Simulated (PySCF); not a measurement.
**C5H9FN2Si (SMILES Cc1c(CF)cnn1[SiH3]): density, localisation and related maps**

The calculation's input:

```
{"job": {"kind": "nmr", "xc": "PBE0", "basis": "pcSseg-1"}, "charge": 0, "multiplicity": 1}
C     -0.000655     1.583488     0.697792
C     -0.040396     0.233377     0.084071
C     -1.113116    -0.532621    -0.326889
C     -2.561718    -0.201235    -0.253076
F     -2.940366     0.113289     1.038663
C     -0.527251    -1.712134    -0.832772
N      0.778136    -1.663087    -0.745358
N      1.084585    -0.477398    -0.181866
Si     2.779748    -0.114728     0.105895
H      0.318273     2.325023    -0.035705
H     -0.987649     1.853811     1.063439
H      0.702061     1.605632     1.528883
H     -3.173228    -1.054325    -0.561158
H     -2.811357     0.676643    -0.862145
H     -1.016115    -2.568453    -1.254639
H      3.480680    -1.251010    -0.463035
H      3.062154     1.156462    -0.566048
H      2.957454     0.033582     1.552294
```

Command:

```sh
OMP_NUM_THREADS=1 python probes_run.py task.json out
```

Geometry: GFN2-xTB.

These are results of PBE0/pcSseg-1, SCF density, gas phase, non-relativistic in PySCF, not measurements.

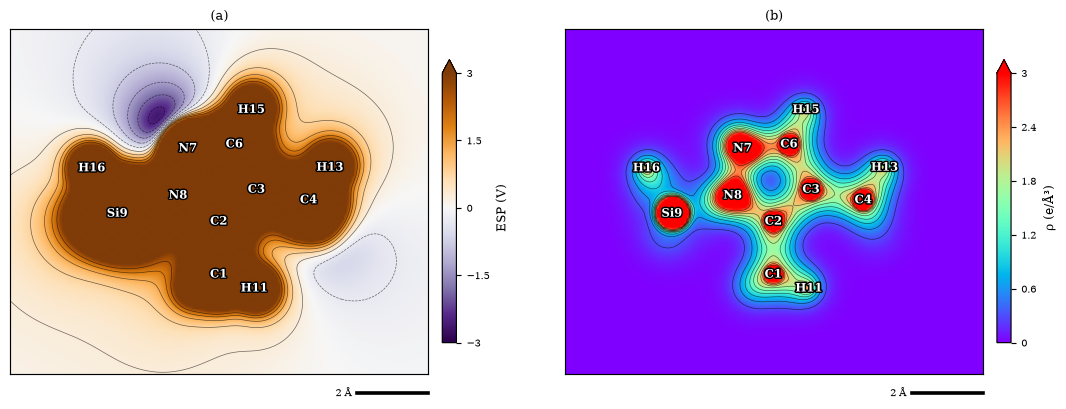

Figure 1. (a) molecular electrostatic potential; (b) total electron density on the plane of atoms N8, Si9 and H16.

### Read the bonding off the picture.

- The plane passes through C, N, Si and H nuclei.
- C–N (1.31 Å): the density is about 2.6 e/Å³ at the midpoint.
- N–N (1.35 Å): the density is about 2.5 e/Å³ at the midpoint.
- C–C (1.38 Å): ρ is about 2.1 e/Å³ halfway.
- Si–N (1.76 Å): ρ at the midpoint is about 1 e/Å³.
- C–H (1.07 Å): ρ at the midpoint is about 2.1 e/Å³.
- In this plane, outside the dense part of the molecule, the potential is most negative (−2.6 V) near N7.

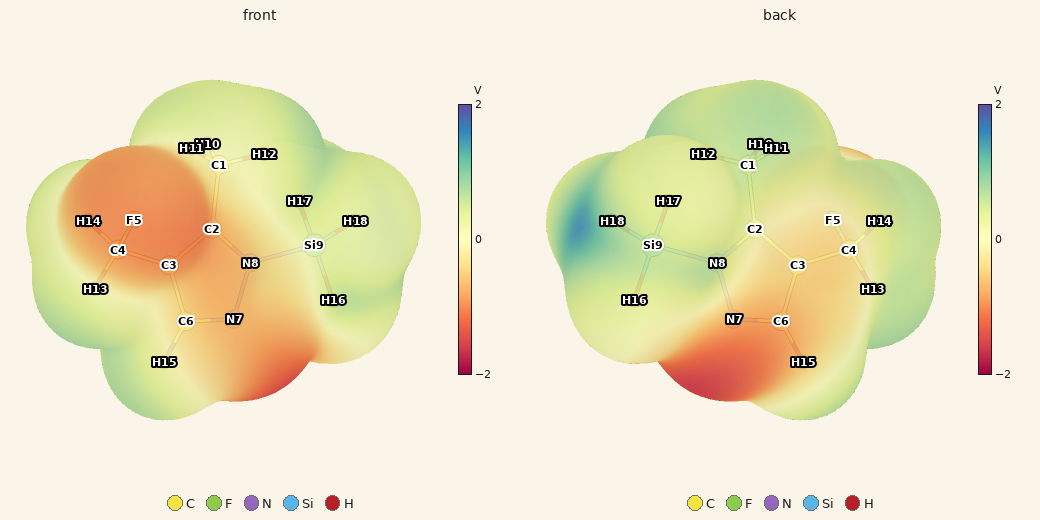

Figure 2. The electrostatic potential painted on the density surface at 0.001 e/bohr³, seen from the front and from behind; the colour scale runs from red (negative) to blue (positive).

### Describe the electrostatic potential map.

The most negative region (about −1.5 V, or −35 kcal/mol for a unit charge) lies over N7, the most positive (about +1.4 V, or +32 kcal/mol for a unit charge) over Si9. N7 is a likely acceptor of a hydrogen bond.

### What dipole moment does the calculation give?

Its dipole moment is 2.14 D.

Cost: the PBE0/pcSseg-1 NMR shielding run behind this (18 atoms in its input) needed 86 s of wall time on one thread of Arm Neoverse N1, with a peak memory of 0.93 GiB. The host was shared with other jobs.
